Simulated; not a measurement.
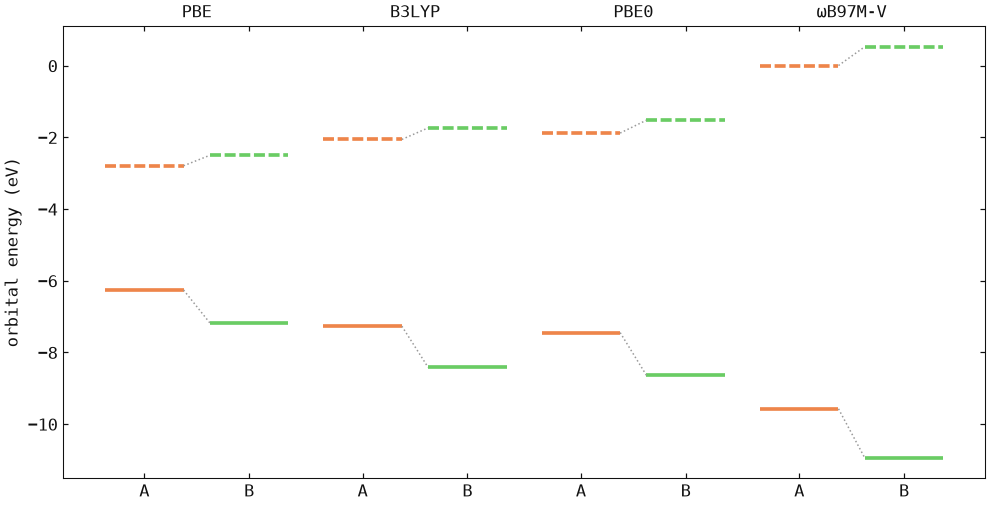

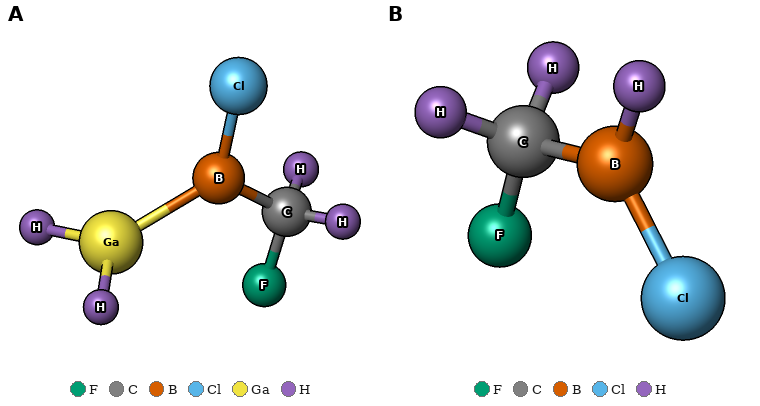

One change: A, CH₄BClFGa (SMILES FC[B](Cl)[GaH2]), becomes B, CH₃BClF (SMILES FCBCl). GaH₂ on B is replaced by H. HOMO (solid) and LUMO (dashed) computed in def2-TZVPP at PBE0-D4/def2-TZVP geometries, both minima by their frequencies, gas phase. Empty levels above zero depend strongly on the basis.

> What does the change do to HOMO and LUMO?

PBE: the HOMO falls by 0.91 eV, the LUMO rises by 0.29 eV, and the separation goes from 3.47 to 4.67 eV. B3LYP: the HOMO falls by 1.15 eV, the LUMO rises by 0.32 eV, and the separation goes from 5.21 to 6.68 eV. PBE0: the HOMO falls by 1.19 eV, the LUMO rises by 0.36 eV, and the separation goes from 5.57 to 7.11 eV. ωB97M-V: the HOMO falls by 1.37 eV, the LUMO rises by 0.52 eV, and the separation goes from 9.58 to 11.47 eV.

> Do the functionals agree on the effect?

They agree on the direction for both levels; the HOMO shift lies between −1.37 and −0.91 eV and the LUMO shift between 0.29 and 0.52 eV, while the separations themselves differ by up to 6.8 eV between functionals.

Known limits of this run: one conformer of each flexible molecule.
